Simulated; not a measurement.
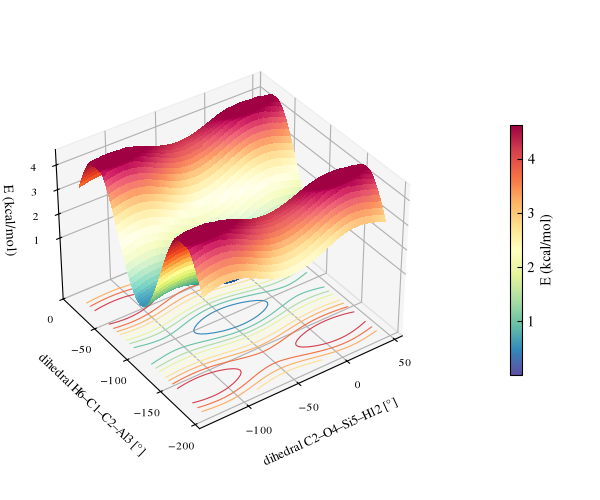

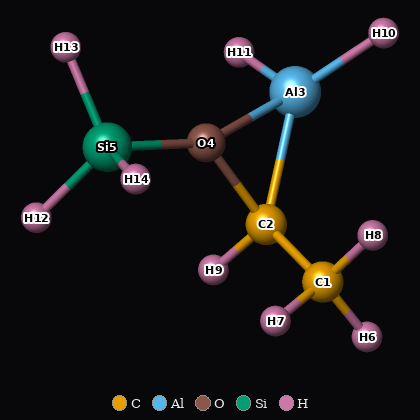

Energy landscape of C₂H₉AlOSi. Coordinates scanned: (1) dihedral C2–O4–Si5–H12; (2) dihedral H6–C1–C2–Al3. Nothing is relaxed (all other coordinates rigid). Grid: 17 × 17 points. All energies are given in kcal/mol relative to the relaxed molecule at the same level. Theory: RHF/def2-SVP.

The picture shows a relief with its contours projected below, any walls above the top of the colour scale cut off. Between grid points the surface is interpolated. The second picture is the structure at the lowest point.

Summarise what can be read from the map.

The lowest grid point is at dihedral C2–O4–Si5–H12 = −45.0°, dihedral H6–C1–C2–Al3 = −103.0°, 0.00 kcal/mol from the relaxed molecule at the same level. The energy also falls towards the edge at dihedral C2–O4–Si5–H12 = −135.0°, dihedral H6–C1–C2–Al3 = −103.0° (0.54 kcal/mol above the lowest) and dihedral C2–O4–Si5–H12 = 45.0°, dihedral H6–C1–C2–Al3 = −103.0° (0.61 kcal/mol above the lowest), where a further well may lie outside the range. The highest grid point, dihedral C2–O4–Si5–H12 = −112.5°, dihedral H6–C1–C2–Al3 = −170.5°, lies 4.88 kcal/mol above the lowest.

Grid values (kcal/mol):

```
dihedral H6–C1–C2–Al3 ↓, dihedral C2–O4–Si5–H12 →  −135.0  −112.5  −90.0  −67.5  −45.0  −22.5   0.0  22.5  45.0
                                            −13.0    3.19    3.35   3.23   2.90   2.70   2.87  3.23  3.40  3.26
                                            −35.5    4.76    4.88   4.65   4.29   4.19   4.45  4.78  4.84  4.63
                                            −58.0    4.05    4.18   3.90   3.49   3.40   3.72  4.10  4.11  3.82
                                            −80.5    1.78    1.97   1.74   1.30   1.15   1.45  1.87  1.95  1.66
                                           −103.0    0.54    0.77   0.64   0.23   0.00   0.22  0.64  0.83  0.61
                                           −125.5    1.74    1.93   1.82   1.48   1.25   1.42  1.80  2.00  1.85
                                           −148.0    4.03    4.16   3.97   3.64   3.50   3.71  4.05  4.16  3.98
                                           −170.5    4.75    4.89   4.62   4.24   4.14   4.43  4.79  4.83  4.57
                                           −193.0    3.19    3.39   3.15   2.72   2.57   2.86  3.28  3.36  3.07
```

The table holds every second grid line.

The input of one point:

```yaml
crystal:
  periodic: [false, false, false]
  atoms:
    - { symbol: C, position_ang: [-1.404514, 0.938718, 0.681342] }
    - { symbol: C, position_ang: [-0.071804, 0.285067, 0.94618] }
    - { symbol: Al, position_ang: [1.706514, 0.976881, 0.481679] }
    - { symbol: O, position_ang: [0.515323, -0.289784, -0.349358] }
    - { symbol: Si, position_ang: [0.043329, -1.586233, -1.298109] }
    - { symbol: H, position_ang: [-1.762903, 1.374021, 1.616762] }
    - { symbol: H, position_ang: [-2.168058, 0.235231, 0.334111] }
    - { symbol: H, position_ang: [-1.324891, 1.744734, -0.049297] }
    - { symbol: H, position_ang: [-0.155204, -0.556135, 1.632955] }
    - { symbol: H, position_ang: [1.811074, 2.331588, -0.32948] }
    - { symbol: H, position_ang: [2.990583, 0.275111, 1.084727] }
    - { symbol: H, position_ang: [-0.258457, -2.733933, -0.417228] }
    - { symbol: H, position_ang: [1.169709, -1.892741, -2.198858] }
    - { symbol: H, position_ang: [-1.158753, -1.233188, -2.079106] }
basis:
  gaussian: { orbitals: def2-SVP }
hamiltonian:
  xc: hf
output:
  forces: true
```

Time for the 289 points that were run: 33 min on 1 thread of Arm Neoverse N1 (shared host).
